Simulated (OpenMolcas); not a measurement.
**C8H18 (2,5-dimethylhexane), step by step**

We compute the energy (HF/ANO-RCC-MB), then the energy (CASSCF(2,2)/ANO-RCC-VDZ), then a single-point energy (CASPT2(2,2)/ANO-RCC-VDZ) of C8H18 (2,5-dimethylhexane). 

The results are computed with OpenMolcas 26.06.

**1. The molecule**

C8H18 has 26 atoms, charge 0, and is taken as a singlet. SMILES: `CC(C)CCC(C)C`. Geometry: relaxed at PBE0-D4/def2-TZVP. This is one conformer, not always the lowest.

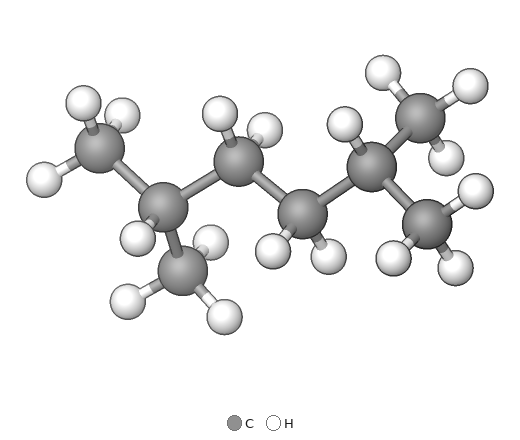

The structure, seen from a chosen angle (carbon grey, hydrogen white).

**2. A single-point energy at HF/ANO-RCC-MB (DKH2) (run 1)**

step1.inp reads:

```
>>> EXPORT MOLCAS_PRINT=2
&GATEWAY
Coord
26
angstrom
C       -2.077400       1.174500       1.124200
C       -0.965100       1.729600       0.245400
C       -1.529200       2.711000      -0.771400
C       -0.181300       0.624900      -0.458500
C        0.548200      -0.328400       0.474500
C        1.500800      -1.296700      -0.222000
C        0.773100      -2.228400      -1.181200
C        2.287900      -2.098000       0.804500
H       -2.641500       1.981800       1.598300
H       -2.780900       0.585100       0.526400
H       -1.692100       0.530600       1.917200
H       -0.263000       2.275200       0.890800
H       -2.237500       2.210100      -1.439500
H       -0.738400       3.143400      -1.390000
H       -2.060500       3.531300      -0.281600
H        0.551700       1.090300      -1.129600
H       -0.872500       0.068200      -1.103200
H       -0.173500      -0.913400       1.057500
H        1.120300       0.260800       1.202500
H        2.214200      -0.698600      -0.805600
H        0.266500      -1.682600      -1.979600
H        0.019100      -2.816500      -0.647100
H        1.468900      -2.929500      -1.649400
H        3.004100      -2.768800       0.322800
H        1.615700      -2.712600       1.412300
H        2.842400      -1.443300       1.482000
Basis=ANO-RCC-MB
Group=NoSym
&SEWARD
&SCF
PrOrbitals=0
```

On the command line:

```sh
$ export MOLCAS_MEM=1860
$ pymolcas step1.inp > step1.log
```

Output (excerpt; [...] marks lines left out):

```text
--- Start Module: gateway ---
[...]
--- Stop Module: gateway /rc=_RC_ALL_IS_WELL_ ---
--- Start Module: seward ---
[...]
      Basis functions           58
--- Stop Module: seward /rc=_RC_ALL_IS_WELL_ ---
[...]
--- Start Module: scf ---
[...]
       Convergence after   8 Iterations
[...]
::    Total SCF energy                               -313.2107068256
[...]
      Total spin, S                                     0.0000000000
[...]
      Total electronic charge=   66.000000
      Total            charge=   -0.000000
[...]
      Dipole Moment (debye):
      Origin of the operator (angstrom)=    0.0344    0.0278    0.0015
                   X=  8.0929E-02               Y=  6.5482E-02               Z=  3.6333E-03           Total=  1.0417E-01
      Quadrupole Moment (debye*angstrom):
[...]
--- Stop Module: scf /rc=_RC_ALL_IS_WELL_ ---
[...]
```

Run time: 17 s. Hardware: 1 thread of Arm Neoverse V2, shared host; peak memory 0.4 GiB.

**3. The energy at CASSCF(2,2)/ANO-RCC-VDZ (DKH2, RICD fitting) (run 2)**

step2.inp reads:

```
&GATEWAY
 Coord
 26
 angstrom
 C       -2.077400       1.174500       1.124200
 C       -0.965100       1.729600       0.245400
 C       -1.529200       2.711000      -0.771400
 C       -0.181300       0.624900      -0.458500
 C        0.548200      -0.328400       0.474500
 C        1.500800      -1.296700      -0.222000
 C        0.773100      -2.228400      -1.181200
 C        2.287900      -2.098000       0.804500
 H       -2.641500       1.981800       1.598300
 H       -2.780900       0.585100       0.526400
 H       -1.692100       0.530600       1.917200
 H       -0.263000       2.275200       0.890800
 H       -2.237500       2.210100      -1.439500
 H       -0.738400       3.143400      -1.390000
 H       -2.060500       3.531300      -0.281600
 H        0.551700       1.090300      -1.129600
 H       -0.872500       0.068200      -1.103200
 H       -0.173500      -0.913400       1.057500
 H        1.120300       0.260800       1.202500
 H        2.214200      -0.698600      -0.805600
 H        0.266500      -1.682600      -1.979600
 H        0.019100      -2.816500      -0.647100
 H        1.468900      -2.929500      -1.649400
 H        3.004100      -2.768800       0.322800
 H        1.615700      -2.712600       1.412300
 H        2.842400      -1.443300       1.482000
 Basis=ANO-RCC-MB
 Group=NoSym

&SEWARD

&RASSCF
 FileOrb=$CurrDir/step1.ScfOrb
 Spin=1
 Nactel=2 0 0
 Inactive=32
 Ras2=2
 OrbListing=Nothing
>>> COPY $Project.RunFile RUNFIL1
>>> COPY $Project.RasOrb INPORB

&GATEWAY
 Coord
 26
 angstrom
 C       -2.077400       1.174500       1.124200
 C       -0.965100       1.729600       0.245400
 C       -1.529200       2.711000      -0.771400
 C       -0.181300       0.624900      -0.458500
 C        0.548200      -0.328400       0.474500
 C        1.500800      -1.296700      -0.222000
 C        0.773100      -2.228400      -1.181200
 C        2.287900      -2.098000       0.804500
 H       -2.641500       1.981800       1.598300
 H       -2.780900       0.585100       0.526400
 H       -1.692100       0.530600       1.917200
 H       -0.263000       2.275200       0.890800
 H       -2.237500       2.210100      -1.439500
 H       -0.738400       3.143400      -1.390000
 H       -2.060500       3.531300      -0.281600
 H        0.551700       1.090300      -1.129600
 H       -0.872500       0.068200      -1.103200
 H       -0.173500      -0.913400       1.057500
 H        1.120300       0.260800       1.202500
 H        2.214200      -0.698600      -0.805600
 H        0.266500      -1.682600      -1.979600
 H        0.019100      -2.816500      -0.647100
 H        1.468900      -2.929500      -1.649400
 H        3.004100      -2.768800       0.322800
 H        1.615700      -2.712600       1.412300
 H        2.842400      -1.443300       1.482000
 Basis=ANO-RCC-VDZ
 Group=NoSym
 RICD

&SEWARD
>>> COPY $Project.RunFile RUNFIL2

&EXPBAS

&RASSCF
 FileOrb=$Project.ExpOrb
 Spin=1
 Nactel=2 0 0
 Inactive=32
 Ras2=2
 OrbListing=Nothing
 OrbAppear=Compact
```

On the command line:

```sh
$ export MOLCAS_MEM=1860
$ pymolcas step2.inp > step2.log
```

Output (excerpt; [...] marks lines left out):

```text
--- Start Module: gateway ---
[...]
--- Stop Module: gateway /rc=_RC_ALL_IS_WELL_ ---
[...]
      Basis functions           58
[...]
      Number of active orbitals                  2
[...]
      Spin quantum number                      0.0
[...]
      Active orbitals                            2
[...]
      Number of CSFs                             3
[...]
      Number of root(s) required                 1
[...]
      Convergence after 23 iterations
[...]
      printout of CI-coefficients larger than  0.05 for root  1
      energy=    -313.224717
      conf/sym  11     Coeff  Weight
             1  20   0.99560 0.99121
             3  02  -0.09375 0.00879
      Natural orbitals and occupation numbers for root  1
      sym 1:   1.982423   0.017577
      ************************************************************************************************************************
      *                                                    Final results                                                     *
[...]
::    RASSCF root number  1 Total energy:   -313.22471686
[...]
      Basis functions          108
[...]
--- Start Module: expbas ---
[...]
--- Stop Module: expbas /rc=_RC_ALL_IS_WELL_ ---
--- Start Module: rasscf ---
[...]
      Convergence after 10 iterations
[...]
      Natural orbitals and occupation numbers for root  1
      sym 1:   1.982644   0.017356
      ************************************************************************************************************************
      *                                                    Final results                                                     *
[...]
::    RASSCF root number  1 Total energy:   -313.49388527
[...]
      Total electronic charge=   66.000000
      Total            charge=   -0.000000
[...]
      Dipole Moment (debye):
      Origin of the operator (angstrom)=    0.0344    0.0278    0.0015
                   X=  6.9795E-02               Y=  5.1527E-02               Z=  1.0283E-03           Total=  8.6761E-02
      Quadrupole Moment (debye*angstrom):
[...]
--- Stop Module: rasscf /rc=_RC_ALL_IS_WELL_ ---
[...]
```

It took 24 s on 1 thread of Arm Neoverse V2, shared host; peak memory 0.4 GiB.

**4. The energy at CASPT2(2,2)/ANO-RCC-VDZ (DKH2, RICD fitting, ipea shift 0.25 Eh, pt2 variant SS) (run 3)**

step3.inp reads:

```
>>> EXPORT MOLCAS_PRINT=2

&GATEWAY
  Coord
  26
  angstrom
  C       -2.077400       1.174500       1.124200
  C       -0.965100       1.729600       0.245400
  C       -1.529200       2.711000      -0.771400
  C       -0.181300       0.624900      -0.458500
  C        0.548200      -0.328400       0.474500
  C        1.500800      -1.296700      -0.222000
  C        0.773100      -2.228400      -1.181200
  C        2.287900      -2.098000       0.804500
  H       -2.641500       1.981800       1.598300
  H       -2.780900       0.585100       0.526400
  H       -1.692100       0.530600       1.917200
  H       -0.263000       2.275200       0.890800
  H       -2.237500       2.210100      -1.439500
  H       -0.738400       3.143400      -1.390000
  H       -2.060500       3.531300      -0.281600
  H        0.551700       1.090300      -1.129600
  H       -0.872500       0.068200      -1.103200
  H       -0.173500      -0.913400       1.057500
  H        1.120300       0.260800       1.202500
  H        2.214200      -0.698600      -0.805600
  H        0.266500      -1.682600      -1.979600
  H        0.019100      -2.816500      -0.647100
  H        1.468900      -2.929500      -1.649400
  H        3.004100      -2.768800       0.322800
  H        1.615700      -2.712600       1.412300
  H        2.842400      -1.443300       1.482000
  Basis=ANO-RCC-VDZ
  Group=NoSym
  RICD

&SEWARD

&RASSCF
  FileOrb=$CurrDir/step2.RasOrb
  Spin=1
  Nactel=2 0 0
  Inactive=32
  Ras2=2
  OrbListing=Nothing
  OrbAppear=Compact

&CASPT2
  Imaginary=0.2
```

On the command line:

```sh
$ export MOLCAS_MEM=1860
$ pymolcas step3.inp > step3.log
```

Output (excerpt; [...] marks lines left out):

```text
--- Start Module: gateway ---
[...]
--- Stop Module: gateway /rc=_RC_ALL_IS_WELL_ ---
[...]
      Basis functions          108
[...]
--- Start Module: rasscf ---
[...]
      Number of active orbitals                  2
[...]
      Spin quantum number                      0.0
[...]
      Active orbitals                            2
[...]
      Number of CSFs                             3
[...]
      Number of root(s) required                 1
[...]
      Convergence after  4 iterations
[...]
      printout of CI-coefficients larger than  0.05 for root  1
      energy=    -313.493885
      conf/sym  11     Coeff  Weight
             1  20   0.99565 0.99132
             3  02  -0.09316 0.00868
      Natural orbitals and occupation numbers for root  1
      sym 1:   1.982644   0.017356
      ************************************************************************************************************************
      *                                                    Final results                                                     *
[...]
::    RASSCF root number  1 Total energy:   -313.49388527
[...]
      Total electronic charge=   66.000000
      Total            charge=   -0.000000
[...]
      Dipole Moment (debye):
      Origin of the operator (angstrom)=    0.0344    0.0278    0.0015
                   X=  6.9788E-02               Y=  5.1542E-02               Z=  1.0287E-03           Total=  8.6764E-02
      Quadrupole Moment (debye*angstrom):
[...]
--- Stop Module: rasscf /rc=_RC_ALL_IS_WELL_ ---
[...]
--- Start Module: caspt2 ---
[...]
      E2 (Variational):          -0.7217888290
      Total energy:            -314.2156741005
[...]
      Reference weight:           0.78798
[...]
::    CASPT2 Root  1     Total energy:   -314.21567410
[...]
--- Stop Module: caspt2 /rc=_RC_ALL_IS_WELL_ ---
[...]
```

Wall time 7.8 s (1 thread of Arm Neoverse V2, shared host); peak memory 0.083 GiB.

**5. Summary of results**

| quantity | value |
| --- | --- |
| run 1, HF/ANO-RCC-MB: total energy | -313.21071 Eh |
| run 1, HF/ANO-RCC-MB: dipole moment | 0.10 D |
| run 1, HF/ANO-RCC-MB: HOMO energy | -13.16 eV |
| run 1, HF/ANO-RCC-MB: LUMO energy | 11.92 eV |
| run 1, HF/ANO-RCC-MB: HOMO–LUMO gap | 25.08 eV |
| run 2, CASSCF(2,2)/ANO-RCC-VDZ: total energy | -313.49389 Eh |
| run 2, CASSCF(2,2)/ANO-RCC-VDZ: dipole moment (CASSCF density) | 0.09 D |
| run 3, CASPT2(2,2)/ANO-RCC-VDZ: total energy | -314.21567 Eh |
| run 3, CASPT2(2,2)/ANO-RCC-VDZ: dipole moment (CASSCF density) | 0.09 D |
